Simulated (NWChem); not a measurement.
Property calculation of SiCl₂ (part 1 of 4)

- system: SiCl₂
- method: revM06-L/jorge-DZP, RKS (NWChem 7.3.0)

The geometry comes from this level: GFN2-xTB.

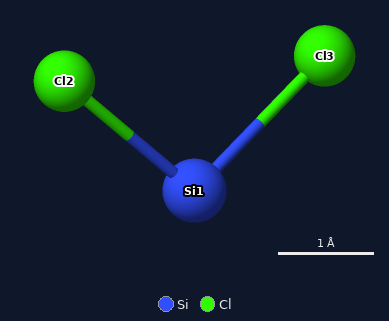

Fig. 1: The structure (ball-and-stick view, seen at a tilt; atoms are numbered from 1 in the order of the input).

## Input file
```
echo
start cl2si
title "Cl2Si properties"
memory stack 880 mb heap 220 mb global 1100 mb
charge 0

geometry units angstrom noautosym nocenter noautoz
  Si    0.005140   -0.006950   -0.869340
  Cl    1.581630   -0.018940    0.444080
  Cl   -1.586770    0.025890    0.425270
end

basis spherical bse
  Si library jorge-DZP
  Cl library jorge-DZP
end

dft
  xc revm06-l
  grid medium
  convergence energy 1e-05 lshift 0.1 diis 2
  smear 0.005
end

property
  efieldgrad
  electrondensity
  esp
  moldenfile
  molden_norm janpa
end

task dft property
```

Machine: 1 thread of AMD EPYC (Zen 3), 24 GiB of memory available, shared host.

Launched with:
```bash
nwchem cl2si.nw > cl2si.out
```

## The program's output
```
============================== echo of input deck ==============================
echo
start cl2si
title "Cl2Si properties"
memory stack 880 mb heap 220 mb global 1100 mb
charge 0

geometry units angstrom noautosym nocenter noautoz
  Si    0.005140   -0.006950   -0.869340
  Cl    1.581630   -0.018940    0.444080
  Cl   -1.586770    0.025890    0.425270
end

basis spherical bse
  Si library jorge-DZP
  Cl library jorge-DZP
end

dft
  xc revm06-l
  grid medium
  convergence energy 1e-05 lshift 0.1 diis 2
  smear 0.005
end

property
  efieldgrad
  electrondensity
  esp
  moldenfile
  molden_norm janpa
end

task dft property
================================================================================

             Northwest Computational Chemistry Package (NWChem) 7.3.0
             --------------------------------------------------------

           Job information
           ---------------

    nwchem branch   = 7.3.0
    use scalapack   = T
    input           = cl2si.nw
    prefix          = cl2si.
    data base       = ./cl2si.db
    status          = startup
    nproc           =        1

           Memory information
           ------------------

    heap     =     28835834 doubles =      220.0 Mbytes
    stack    =    115343359 doubles =      880.0 Mbytes
    global   =    144179200 doubles =     1100.0 Mbytes (distinct from heap & stack)
    total    =    288358393 doubles =     2200.0 Mbytes
    verify   = yes
    hardfail = no

           Directory information
           ---------------------

  0 permanent = .
  0 scratch   = .

                                NWChem Input Module
                                -------------------

                                 Cl2Si properties
                                 ----------------

 Scaling coordinates for geometry "geometry" by  1.889725989
 (inverse scale =  0.529177249)

                             Geometry "geometry" -> ""
                             -------------------------

 Output coordinates in angstroms (scale by  1.889725989 to convert to a.u.)

  No.       Tag          Charge          X              Y              Z
 ---- ---------------- ---------- -------------- -------------- --------------
    1 Si                  14.0000     0.00514000    -0.00695000    -0.86934000
    2 Cl                  17.0000     1.58163000    -0.01894000     0.44408000
    3 Cl                  17.0000    -1.58677000     0.02589000     0.42527000

      Atomic Mass
      -----------

      Si                27.976930
      Cl                34.968850

 Effective nuclear repulsion energy (a.u.)     171.0119910714

            Nuclear Dipole moment (a.u.)
            ----------------------------
        X                 Y               Z
 ---------------- ---------------- ----------------
    -0.0291395747     0.0394007869     4.9287644262

            XYZ format geometry
            -------------------
     3
 geometry
 Si                    0.00514000    -0.00695000    -0.86934000
 Cl                    1.58163000    -0.01894000     0.44408000
 Cl                   -1.58677000     0.02589000     0.42527000

 ==============================================================================
                                internuclear distances
 ------------------------------------------------------------------------------
       center one      |      center two      | atomic units |  angstroms
 ------------------------------------------------------------------------------
    2 Cl               |   1 Si               |     3.87764  |     2.05196
    3 Cl               |   1 Si               |     3.87798  |     2.05214
 ------------------------------------------------------------------------------
                         number of included internuclear distances:          2
 ==============================================================================

 ==============================================================================
                                 internuclear angles
 ------------------------------------------------------------------------------
        center 1       |       center 2       |       center 3       |  degrees
 ------------------------------------------------------------------------------
    2 Cl               |   1 Si               |   3 Cl               |   101.09
 ------------------------------------------------------------------------------
                            number of included internuclear angles:          1
 ==============================================================================

                      Basis "ao basis" -> "" (spherical)
                      -----
  [basis functions not shown]

 Summary of "ao basis" -> "" (spherical)
 ------------------------------------------------------------------------------
       Tag                 Description            Shells   Functions and Types
 ---------------- ------------------------------  ------  ---------------------
 Si                        jorge-DZP                12       24   7s4p1d
 Cl                        jorge-DZP                12       24   7s4p1d

                              NWChem Property Module
                              ----------------------

                                 Cl2Si properties

  itol2e modified to match energy
  convergence criterion.

                                 NWChem DFT Module
                                 -----------------

                                 Cl2Si properties

 Summary of "ao basis" -> "ao basis" (spherical)
 ------------------------------------------------------------------------------
       Tag                 Description            Shells   Functions and Types
 ---------------- ------------------------------  ------  ---------------------
 Si                        jorge-DZP                12       24   7s4p1d
 Cl                        jorge-DZP                12       24   7s4p1d

  Caching 1-el integrals
  itol2e modified to match energy
  convergence criterion.

            General Information
            -------------------
          SCF calculation type: DFT
          Wavefunction type:  closed shell.
          No. of atoms     :     3
          No. of electrons :    48
           Alpha electrons :    24
            Beta electrons :    24
          Charge           :     0
          Spin multiplicity:     1
          Use of symmetry is: off; symmetry adaption is: off
          Maximum number of iterations:  50
          AO basis - number of functions:    72
                     number of shells:    36
          Convergence on energy requested:  1.00D-07
          Convergence on density requested:  1.00D-05
          Convergence on gradient requested:  5.00D-04

              XC Information
              --------------
                     revM06-L Method XC Functional
                      revM06-L Exchange Functional  1.000
                    revM06-L Correlation Potential  1.000

             Grid Information
             ----------------
          Grid used for XC integration:  fine
          Radial quadrature: Mura-Knowles
          Angular quadrature: Lebedev.
          Tag              B.-S. Rad. Rad. Pts. Rad. Cut. Ang. Pts.
          ---              ---------- --------- --------- ---------
          Si                  1.10      123           8.0       770
          Cl                  1.00      123          10.0       770
          Grid pruning is: on
          Number of quadrature shells:   369
          Spatial weights used:  Erf1

          Convergence Information
          -----------------------
          Convergence aids based upon iterative change in
          total energy or number of iterations.
          Levelshifting, if invoked, occurs when the
          HOMO/LUMO gap drops below (HL_TOL):  1.00D-02
          DIIS, if invoked, will attempt to extrapolate
          using up to (NFOCK):  2 stored Fock matrices.

                    Damping( 0%)  Levelshifting(0.1)       DIIS
                  --------------- ------------------- ---------------
          dE  on:    start            ASAP                start
          dE off:    2 iters         50 iters            50 iters

          Smearing applied:  0.50D-02 (hartree)

      Screening Tolerance Information
      -------------------------------
          Density screening/tol_rho:  1.00D-11
          AO Gaussian exp screening on grid/accAOfunc:  16
          CD Gaussian exp screening on grid/accCDfunc:  20
          XC Gaussian exp screening on grid/accXCfunc:  20
          Schwarz screening/accCoul:  1.00D-08

      Superposition of Atomic Density Guess
      -------------------------------------

 Sum of atomic energies:       -1207.79065978

      Non-variational initial energy
      ------------------------------

 Total energy =   -1208.249620
 1-e energy   =   -2011.799413
 2-e energy   =     632.537802
 HOMO         =      -0.262207
 LUMO         =      -0.039537

   Time after variat. SCF:      0.2
   Time prior to 1st pass:      0.2

 Grid_pts file          = ./cl2si.gridpts.0
 Record size in doubles =  12289        No. of grid_pts per rec  =   3070
 Max. records in memory =    103        Max. recs in file   = *********

 sigma=  0.50D-02 eFermi= -0.22284 T*S=  0.00E+00 nel(1)=   48.00 nel(

           Memory utilization after 1st SCF pass:
           Heap Space remaining (MW):        0.00                  68
          Stack Space remaining (MW):      115.34           115342732

   convergence    iter        energy       DeltaE   RMS-Dens  Diis-err    time
 ---------------- ----- ----------------- --------- --------- ---------  ------
 d= 0,ls=0.0,diis     1  -1209.8775187928 -1.38D+03  1.55D-02  2.65D+00     0.8
 sigma=  0.50D-02 eFermi= -0.15629 T*S=  0.00E+00 nel(1)=   48.00 nel(
  Resetting Diis
 d= 0,ls=0.0,diis     2  -1209.8348934277  4.26D-02  1.53D-02  5.98D-01     1.4
 sigma=  0.50D-02 eFermi= -0.20312 T*S=  0.00E+00 nel(1)=   48.00 nel(
 d= 0,ls=0.0,diis     3  -1209.8611056656 -2.62D-02  1.82D-02  4.45D-01     2.0
 sigma=  0.50D-02 eFermi= -0.18994 T*S=  0.00E+00 nel(1)=   48.00 nel(
 d= 0,ls=0.0,diis     4  -1209.7327873050  1.28D-01  1.15D-02  1.30D+00     2.6
 sigma=  0.50D-02 eFermi= -0.19253 T*S=  0.00E+00 nel(1)=   48.00 nel(
 d= 0,ls=0.0,diis     5  -1209.9288032789 -1.96D-01  8.60D-04  1.13D-03     3.2
 sigma=  0.50D-02 eFermi= -0.19260 T*S=  0.00E+00 nel(1)=   48.00 nel(
 d= 0,ls=0.0,diis     6  -1209.9289494482 -1.46D-04  2.21D-04  3.99D-04     3.8
 sigma=  0.50D-02 eFermi= -0.19149 T*S=  0.00E+00 nel(1)=   48.00 nel(
 d= 0,ls=0.0,diis     7  -1209.9290012546 -5.18D-05  1.61D-04  3.97D-05     4.4
 sigma=  0.50D-02 eFermi= -0.19182 T*S=  0.00E+00 nel(1)=   48.00 nel(
 d= 0,ls=0.0,diis     8  -1209.9289969930  4.26D-06  9.79D-05  7.00D-05     5.0
 sigma=  0.50D-02 eFermi= -0.19199 T*S=  0.00E+00 nel(1)=   48.00 nel(
 d= 0,ls=0.0,diis     9  -1209.9290075530 -1.06D-05  2.78D-05  2.77D-06     5.6
 sigma=  0.50D-02 eFermi= -0.19188 T*S=  0.00E+00 nel(1)=   48.00 nel(
 d= 0,ls=0.0,diis    10  -1209.9290076550 -1.02D-07  1.70D-05  1.72D-06     6.2
 sigma=  0.50D-02 eFermi= -0.19190 T*S=  0.00E+00 nel(1)=   48.00 nel(
 d= 0,ls=0.0,diis    11  -1209.9290078255 -1.71D-07  1.28D-05  4.82D-07     6.8
 sigma=  0.50D-02 eFermi= -0.19191 T*S=  0.00E+00 nel(1)=   48.00 nel(
 d= 0,ls=0.0,diis    12  -1209.9290078478 -2.24D-08  6.37D-06  3.53D-07     7.4

         Total DFT energy =    -1209.929007847842
      One electron energy =    -2012.485351603407
           Coulomb energy =      708.959516976843
    Exchange-Corr. energy =      -77.415164292674
 Nuclear repulsion energy =      171.011991071396

 Numeric. integr. density =       48.000000010409

     Total iterative time =      7.2s

                       DFT Final Molecular Orbital Analysis
                       ------------------------------------

 Vector    1  Occ=2.000000D+00  E=-1.013929D+02
              MO Center=  1.6D+00, -1.9D-02,  4.4D-01, r^2= 3.8D-03
   Bfn.  Coefficient  Atom+Function         Bfn.  Coefficient  Atom+Function
  ----- ------------  ---------------      ----- ------------  ---------------
    27      0.585877  2 Cl s                 26      0.339605  2 Cl s
    25      0.184899  2 Cl s

 Vector    2  Occ=2.000000D+00  E=-1.013929D+02
              MO Center= -1.6D+00,  2.6D-02,  4.3D-01, r^2= 3.8D-03
   Bfn.  Coefficient  Atom+Function         Bfn.  Coefficient  Atom+Function
  ----- ------------  ---------------      ----- ------------  ---------------
    51      0.585877  3 Cl s                 50      0.339605  3 Cl s
    49      0.184899  3 Cl s

 Vector    3  Occ=2.000000D+00  E=-6.607309D+01
              MO Center=  5.1D-03, -6.9D-03, -8.7D-01, r^2= 4.7D-03
   Bfn.  Coefficient  Atom+Function         Bfn.  Coefficient  Atom+Function
  ----- ------------  ---------------      ----- ------------  ---------------
     2      0.399072  1 Si s                  3      0.399033  1 Si s
     1      0.244713  1 Si s                  4      0.093471  1 Si s

 Vector    4  Occ=2.000000D+00  E=-9.488234D+00
              MO Center=  1.5D+00, -1.8D-02,  4.4D-01, r^2= 2.2D-01
   Bfn.  Coefficient  Atom+Function         Bfn.  Coefficient  Atom+Function
  ----- ------------  ---------------      ----- ------------  ---------------
    29      0.564297  2 Cl s                 28      0.537956  2 Cl s
    27     -0.291243  2 Cl s                 26     -0.118318  2 Cl s
    53      0.070165  3 Cl s                 52      0.067091  3 Cl s
    25     -0.054232  2 Cl s                 30      0.054475  2 Cl s
    51     -0.036299  3 Cl s

 Vector    5  Occ=2.000000D+00  E=-9.488206D+00
              MO Center= -1.5D+00,  2.5D-02,  4.2D-01, r^2= 2.2D-01
   Bfn.  Coefficient  Atom+Function         Bfn.  Coefficient  Atom+Function
  ----- ------------  ---------------      ----- ------------  ---------------
    53      0.564336  3 Cl s                 52      0.537942  3 Cl s
    51     -0.291241  3 Cl s                 50     -0.118318  3 Cl s
    29     -0.070473  2 Cl s                 28     -0.066976  2 Cl s
    49     -0.054232  3 Cl s                 54      0.054326  3 Cl s
    27      0.036284  2 Cl s

 Vector    6  Occ=2.000000D+00  E=-7.159860D+00
              MO Center=  1.6D+00, -1.9D-02,  4.4D-01, r^2= 5.8D-02
   Bfn.  Coefficient  Atom+Function         Bfn.  Coefficient  Atom+Function
  ----- ------------  ---------------      ----- ------------  ---------------
    32      0.750088  2 Cl px                34      0.599627  2 Cl pz
    35      0.062482  2 Cl px                37      0.049946  2 Cl pz

 Vector    7  Occ=2.000000D+00  E=-7.159834D+00
              MO Center= -1.6D+00,  2.6D-02,  4.3D-01, r^2= 5.8D-02
   Bfn.  Coefficient  Atom+Function         Bfn.  Coefficient  Atom+Function
  ----- ------------  ---------------      ----- ------------  ---------------
    56      0.757051  3 Cl px                58     -0.590640  3 Cl pz
    59      0.063062  3 Cl px                61     -0.049197  3 Cl pz

 Vector    8  Occ=2.000000D+00  E=-7.155876D+00
              MO Center=  1.6D+00, -1.9D-02,  4.4D-01, r^2= 5.8D-02
   Bfn.  Coefficient  Atom+Function         Bfn.  Coefficient  Atom+Function
  ----- ------------  ---------------      ----- ------------  ---------------
    33      0.960491  2 Cl py                36      0.079366  2 Cl py

 Vector    9  Occ=2.000000D+00  E=-7.155850D+00
              MO Center= -1.6D+00,  2.6D-02,  4.3D-01, r^2= 5.8D-02
   Bfn.  Coefficient  Atom+Function         Bfn.  Coefficient  Atom+Function
  ----- ------------  ---------------      ----- ------------  ---------------
    57      0.960492  3 Cl py                60      0.079366  3 Cl py

 Vector   10  Occ=2.000000D+00  E=-7.153583D+00
              MO Center=  1.6D+00, -1.9D-02,  4.4D-01, r^2= 5.8D-02
   Bfn.  Coefficient  Atom+Function         Bfn.  Coefficient  Atom+Function
  ----- ------------  ---------------      ----- ------------  ---------------
    34      0.750380  2 Cl pz                32     -0.599747  2 Cl px
    37      0.061798  2 Cl pz                35     -0.049395  2 Cl px

 Vector   11  Occ=2.000000D+00  E=-7.153557D+00
              MO Center= -1.6D+00,  2.6D-02,  4.3D-01, r^2= 5.8D-02
   Bfn.  Coefficient  Atom+Function         Bfn.  Coefficient  Atom+Function
  ----- ------------  ---------------      ----- ------------  ---------------
    58      0.757480  3 Cl pz                56      0.590927  3 Cl px
    61      0.062382  3 Cl pz                59      0.048669  3 Cl px
```

The NWChem run behind this (3 atoms in its input) needed 8.1 s (wall time) on one thread of AMD EPYC 7B13 (Zen 3). The machine was shared with other jobs, which can slow a run.
